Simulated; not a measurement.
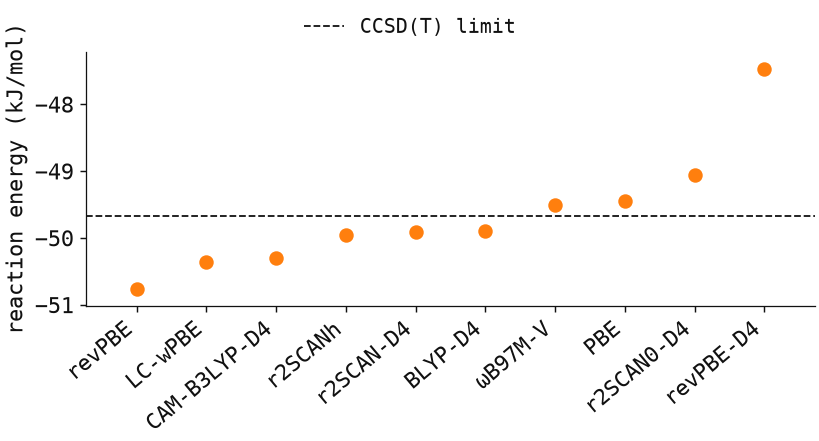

Electronic reaction energy of AlH₃SO ([OH][AlH][SH]) + HF (F) → AlH₂SF ([F][AlH][SH]) + H₂O (O) (SMILES in brackets) at several levels (functionals in def2-TZVPP unless a basis is named), isolated molecules at PBE0-D4 triple-zeta geometries, minima by their frequencies, no zero-point or thermal terms. The line is frozen-core CCSD(T) at the basis limit (MP2 extrapolated from triple and quadruple zeta, plus CCSD(T) less MP2 in a smaller set). No dispersion term is added to revPBE, LC-wPBE, r2SCANh and PBE.

Q: What range do the values span, the line included?

A: From −50.8 kJ/mol (revPBE) to −47.5 kJ/mol (revPBE-D4).

Q: Give the values.

A:
```csv
level,kJ/mol,less CCSD(T) limit
revPBE,−50.8,−1.1
LC-wPBE,−50.4,−0.7
CAM-B3LYP-D4,−50.3,−0.6
r2SCANh,−50.0,−0.3
r2SCAN-D4,−49.9,−0.2
BLYP-D4,−49.9,−0.2
ωB97M-V,−49.5,0.2
PBE,−49.4,0.2
r2SCAN0-D4,−49.1,0.6
revPBE-D4,−47.5,2.2
CCSD(T) limit,−49.7,0.0
```
